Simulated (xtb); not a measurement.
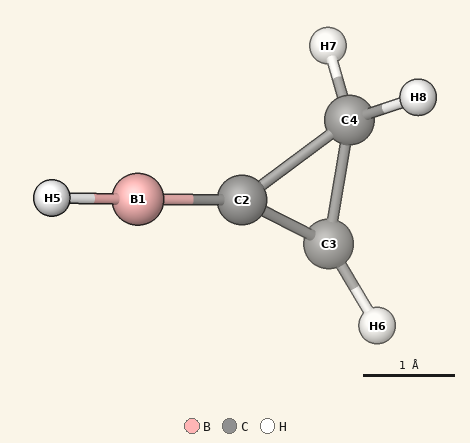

Fig. 1: The input geometry (ball-and-stick view, seen at a tilt; atoms are numbered from 1 in the order of the input). Bond lengths as drawn: B–C 1.39 Å, B–H 1.14 Å, C–C 1.38 to 1.55 Å and C–H 1.06 to 1.09 Å.

Energy and gradient calculation of C3H4B

- system: C3H4B, multiplicity 2, SMILES [BH]C1=CC1
- method: GFN2-xTB (xtb 6.7.1)

The geometry comes from this level: GFN2-xTB.

**Input (geom.xyz)**
```
8

B     -0.47596     1.38773    -1.06814
C     -0.13288     0.46067    -0.09678
C      0.17435    -0.02808     1.16189
C      0.13035    -1.04574     0.12543
H     -0.76260     2.14810    -1.87440
H      0.76181     0.25432     2.00122
H     -0.73174    -1.70030     0.04848
H      1.03667    -1.47669    -0.29770
```

Launch command:
```bash
xtb geom.xyz --gfn2 --grad --json --uhf 1 | tee run.log
```

**Log**
```
* xtb version 6.7.1
   ID    Z sym.   atoms
    1    5 B      1
    2    6 C      2-4
    3    1 H      5-8

           -------------------------------------------------
          |                Calculation Setup                |
           -------------------------------------------------

          program call               : xtb geom.xyz --gfn2 --grad --json --uhf 1
          coordinate file            : geom.xyz
          omp threads                :                     1

           -------------------------------------------------
          |                 G F N 2 - x T B                 |
           -------------------------------------------------

      * Hamiltonian:
        H0-scaling (s, p, d)           1.850000    2.230000    2.230000
        zeta-weighting                 0.500000
      * Dispersion:
        s8                             2.700000
        a1                             0.520000
        a2                             5.000000
        s9                             5.000000
      * Repulsion:
        kExp                           1.500000    1.000000
        rExp                           1.000000
      * Coulomb:
        alpha                          2.000000
        third order                    shell-resolved
        anisotropic                    true
        a3                             3.000000
        a5                             4.000000
        cn-shift                       1.200000
        cn-exp                         4.000000
        max-rad                        5.000000

          ...................................................
          :                      SETUP                      :
          :.................................................:
          :  # basis functions                  20          :
          :  # atomic orbitals                  20          :
          :  # shells                           12          :
          :  # electrons                        19          :
          :  max. iterations                   250          :
          :  Hamiltonian                  GFN2-xTB          :
          :  restarted?                      false          :
          :  GBSA solvation                  false          :
          :  PC potential                    false          :
          :  electronic temp.          300.0000000     K    :
          :  accuracy                    1.0000000          :
          :  -> integral cutoff          0.2500000E+02      :
          :  -> integral neglect         0.1000000E-07      :
          :  -> SCF convergence          0.1000000E-05 Eh   :
          :  -> wf. convergence          0.1000000E-03 e    :
          :  Broyden damping             0.4000000          :
          :  net charge                          0          :
          :  unpaired electrons                  1          :
          ...................................................

 iter      E             dE          RMSdq      gap      omega  full diag
   1     -9.5670424 -0.956704E+01  0.865E+00    1.75       0.0  T
   2     -9.1726610  0.394381E+00  0.917E+00    0.46       1.0  T
   3     -9.5646640 -0.392003E+00  0.484E+00    1.94       1.0  T
   4     -9.6933626 -0.128699E+00  0.184E+00    1.08       1.0  T
   5     -9.6998332 -0.647063E-02  0.125E+00    1.31       1.0  T
   6     -9.6981112  0.172207E-02  0.802E-01    1.30       1.0  T
   7     -9.7038988 -0.578760E-02  0.436E-01    1.20       1.0  T
   8     -9.7039341 -0.353282E-04  0.418E-01    1.20       1.0  T
   9     -9.7040228 -0.887191E-04  0.336E-01    1.19       1.0  T
  10     -9.7041554 -0.132631E-03  0.320E-02    1.17       1.1  T
  11     -9.7041595 -0.408031E-05  0.222E-02    1.16       1.6  T
  12     -9.7041606 -0.107784E-05  0.209E-03    1.16      16.9  T
  13     -9.7041606 -0.103320E-07  0.281E-04    1.16     125.6  T
  14     -9.7041606 -0.266116E-10  0.143E-04    1.16     246.8  T

   *** convergence criteria satisfied after 14 iterations ***

         #    Occupation            Energy/Eh            Energy/eV
      -------------------------------------------------------------
         1        2.0000           -0.6270577             -17.0631
       ...           ...                  ...                  ...
         4        2.0000           -0.4969851             -13.5237
         5        2.0000           -0.4870275             -13.2527
         6        2.0000           -0.4632227             -12.6049
         7        2.0000           -0.4242196             -11.5436
         8        2.0000           -0.4112558             -11.1908
         9        2.0000           -0.3786918             -10.3047
        10        1.0000           -0.2887759              -7.8580 (HOMO)
        11                         -0.2460817              -6.6962 (LUMO)
        12                         -0.1294512              -3.5225
        13                          0.0139950               0.3808
        14                          0.1147707               3.1231
        15                          0.1345387               3.6610
       ...                                ...                  ...
        20                          1.0294687              28.0133
      -------------------------------------------------------------
                  HL-Gap            0.0426942 Eh            1.1618 eV
             Fermi-level           -0.3005813 Eh           -8.1792 eV

 SCC (total)                   0 d,  0 h,  0 min,  0.002 sec
 SCC setup                      ...        0 min,  0.000 sec (  1.819%)
 Dispersion                     ...        0 min,  0.000 sec (  1.215%)
 classical contributions        ...        0 min,  0.000 sec (  0.184%)
 integral evaluation            ...        0 min,  0.000 sec ( 10.099%)
 iterations                     ...        0 min,  0.002 sec ( 64.233%)
 molecular gradient             ...        0 min,  0.000 sec ( 19.918%)
 printout                       ...        0 min,  0.000 sec (  2.166%)

         :::::::::::::::::::::::::::::::::::::::::::::::::::::
         ::                     SUMMARY                     ::
         :::::::::::::::::::::::::::::::::::::::::::::::::::::
         :: total energy              -9.520542195464 Eh    ::
         :: gradient norm              0.000329978767 Eh/a0 ::
         :: HOMO-LUMO gap              1.161767611963 eV    ::
         ::.................................................::
         :: SCC energy                -9.704159458964 Eh    ::
         :: -> isotropic ES            0.016775226222 Eh    ::
         :: -> anisotropic ES          0.003001738991 Eh    ::
         :: -> anisotropic XC          0.004453358493 Eh    ::
         :: -> dispersion             -0.003510769430 Eh    ::
         :: repulsion energy           0.183617263500 Eh    ::
         :: add. restraining           0.000000000000 Eh    ::
         :: total charge              -0.000000000000 e     ::
         :::::::::::::::::::::::::::::::::::::::::::::::::::::

           -------------------------------------------------
          |                Property Printout                |
           -------------------------------------------------

    * Orbital Energies and Occupations

         #    Occupation            Energy/Eh            Energy/eV
      -------------------------------------------------------------
         1        2.0000           -0.6270577             -17.0631
         2        2.0000           -0.5540761             -15.0772
         3        2.0000           -0.5338060             -14.5256
         4        2.0000           -0.4969851             -13.5237
         5        2.0000           -0.4870275             -13.2527
         6        2.0000           -0.4632227             -12.6049
         7        2.0000           -0.4242196             -11.5436
         8        2.0000           -0.4112558             -11.1908
         9        2.0000           -0.3786918             -10.3047
        10        1.0000           -0.2887759              -7.8580 (HOMO)
        11                         -0.2460817              -6.6962 (LUMO)
        12                         -0.1294512              -3.5225
        13                          0.0139950               0.3808
        14                          0.1147707               3.1231
        15                          0.1345387               3.6610
        16                          0.2221442               6.0449
        17                          0.2720809               7.4037
        18                          0.3353461               9.1252
        19                          0.5685469              15.4709
        20                          1.0294687              28.0133
      -------------------------------------------------------------
                  HL-Gap            0.0426942 Eh            1.1618 eV
             Fermi-level           -0.3005813 Eh           -8.1792 eV

     #   Z          covCN         q      C6AA      α(0)
     1   5          1.853     0.189    38.230    13.022
     2   6          2.861    -0.096    30.395     9.037
     3   6          2.887    -0.070    29.753     8.943
     4   6          3.802    -0.032    21.152     6.548
     5   1          0.946    -0.065     4.466     3.304
     6   1          0.927     0.035     2.517     2.481
     7   1          0.925     0.026     2.641     2.541
     8   1          0.925     0.013     2.842     2.636

 Mol. C6AA /au·bohr⁶  :        818.968999
 Mol. C8AA /au·bohr⁸  :      21400.095572
 Mol. α(0) /au        :         48.511848

Wiberg/Mayer (AO) data.
largest (>0.10) Wiberg bond orders for each atom

 ---------------------------------------------------------------------------
     #   Z sym  total        # sym  WBO       # sym  WBO       # sym  WBO
 ---------------------------------------------------------------------------
     1   5      3.177 --     2      1.760     5      0.986     3      0.267
                             4      0.117
     2   6      3.922 --     1      1.760     3      1.315     4      0.824
     3   6      3.628 --     2      1.315     4      1.057     6      0.965
                             1      0.267
     4   6      3.937 --     3      1.057     7      0.966     8      0.964
                             2      0.824     1      0.117
     5   1      0.996 --     1      0.986
     6   1      0.999 --     3      0.965
     7   1      0.999 --     4      0.966
     8   1      1.000 --     4      0.964
 ---------------------------------------------------------------------------

Topologies differ in total number of bonds
Writing topology from bond orders to xtbtopo.mol

molecular dipole:
                 x           y           z       tot (Debye)
 q only:       -0.044       0.114      -0.170
   full:        0.072       0.073      -0.270       0.734
molecular quadrupole (traceless):
                xx          xy          yy          xz          yz          zz
 q only:       -0.090       0.061       0.267       0.192       0.068      -0.178
  q+dip:       -1.002      -0.444       0.170       1.848      -1.544       0.832
   full:       -0.317       0.084       0.348       1.018       0.298      -0.032

           -------------------------------------------------
          | TOTAL ENERGY               -9.520542195464 Eh   |
          | GRADIENT NORM               0.000329978767 Eh/α |
          | HOMO-LUMO GAP               1.161767611963 eV   |
           -------------------------------------------------

------------------------------------------------------------------------
------------------------------------------------------------------------
 total:
 *  cpu-time:     0 d,  0 h,  0 min,  0.008 sec
 * ratio c/w:     1.000 speedup
 SCF:
 *  cpu-time:     0 d,  0 h,  0 min,  0.003 sec
 * ratio c/w:     0.999 speedup
```

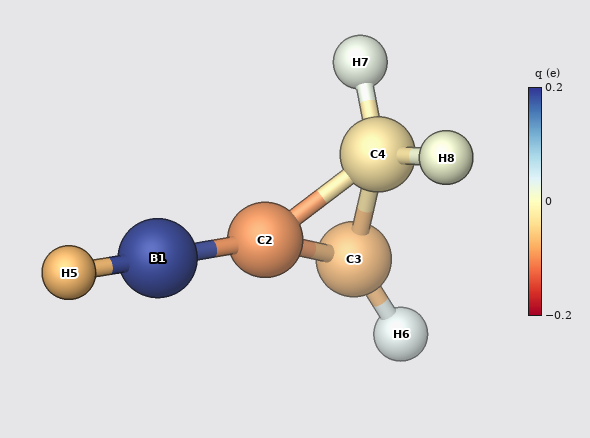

Fig. 2: Mulliken charges, as the colour of each atom (ball-and-stick view, seen at a tilt; atoms are numbered from 1 in the order of the input). By element: B +0.19, C −0.10 to −0.03 and H −0.06 to +0.03 e.

**Summary**

| quantity | value |
| --- | --- |
| outcome | converged |
| electrons treated | 19 |
| total energy | −9.520542 hartree |
| dispersion energy | −0.003511 hartree |
| basis functions | 20 |
| largest force | 0.013 eV/Å |
| dipole moment | 0.73 D |
| hardware | 1 thread of Arm Neoverse V2, 24 GiB of memory available, shared host |
| peak memory | 0.074 GiB |
